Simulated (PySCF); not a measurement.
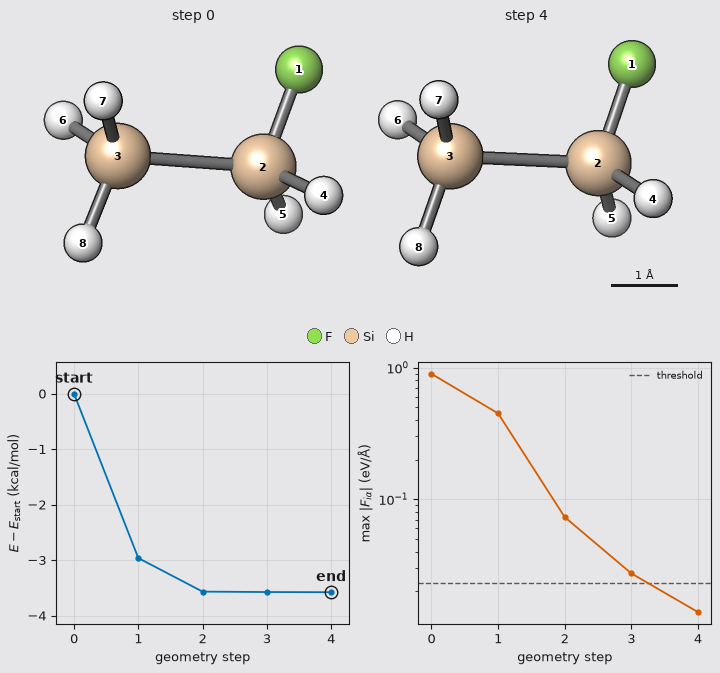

First and last geometry of a relaxation of Si2H5F, with the history of the run. Style: ball-and-stick. Shown at a tilt.

The start comes from GFN2-xTB.

Level of theory: PySCF 2.14.0, density-fitted response routines, PBE0-D3(BJ)/def2-SVP geometry optimisation, gas phase. 

> Read the history and describe the run.

It converged. The largest moves after the best rigid fit, 0.089 Å, are those of H4 and H5. Largest moves by element: H 0.089 Å, F 0.084 Å, Si 0.064 Å. Some distances before and after: Si2–Si3 2.302 → 2.342 Å, Si2–H4 1.461 → 1.493 Å, Si3–H8 1.466 → 1.496 Å, Si3–H6 1.466 → 1.494 Å. Among the angles between lasting bonds that change: F1–Si2–H4 102.3° → 108.2°, Si3–Si2–H5 116.7° → 111.5°, Si3–Si2–H4 116.7° → 111.5°. After 4 geometry steps the energy has fallen by 3.58 kcal/mol. The largest force component goes from 0.9 to 0.014 eV/Å. The run took roughly 7 core-seconds on a shared host.

| step | E − E(0), kcal/mol | largest force component, eV/Å |
| --- | --- | --- |
| 0 | 0.00 | 0.8979 |
| 1 | -2.96 | 0.4495 |
| 2 | -3.57 | 0.0732 |
| 3 | -3.57 | 0.0273 |
| 4 | -3.58 | 0.0139 |
